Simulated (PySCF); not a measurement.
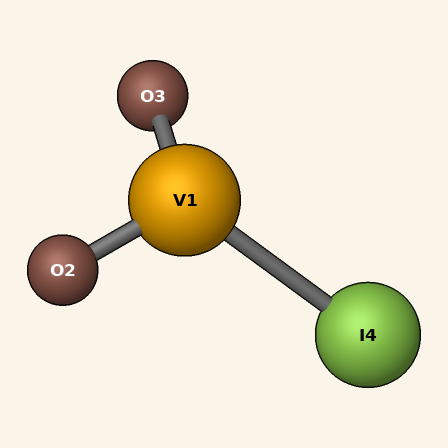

The questions are on atomic polar tensor charges. Charge 0, singlet. The computed structure is the end point of a PBE/def2-SVP with core potentials optimisation. Properties computed with RKS-based PBE, V def2-SVP, O def2-SVP, I def2-SVP with ECP28; scalar-relativistic core potentials; density fitting (PySCF 2.14.0).

Give the atomic polar tensor charges atom by atom.

| atom | value (e) |
| --- | --- |
| V1 | 1.56 |
| O2 | −0.59 |
| O3 | −0.59 |
| I4 | −0.38 |

The search tried a few shapes and spins; others may lie lower.

Timing: the PySCF run behind this (4 atoms in its input) took 28 s of wall time on 4 threads (processor not recorded).
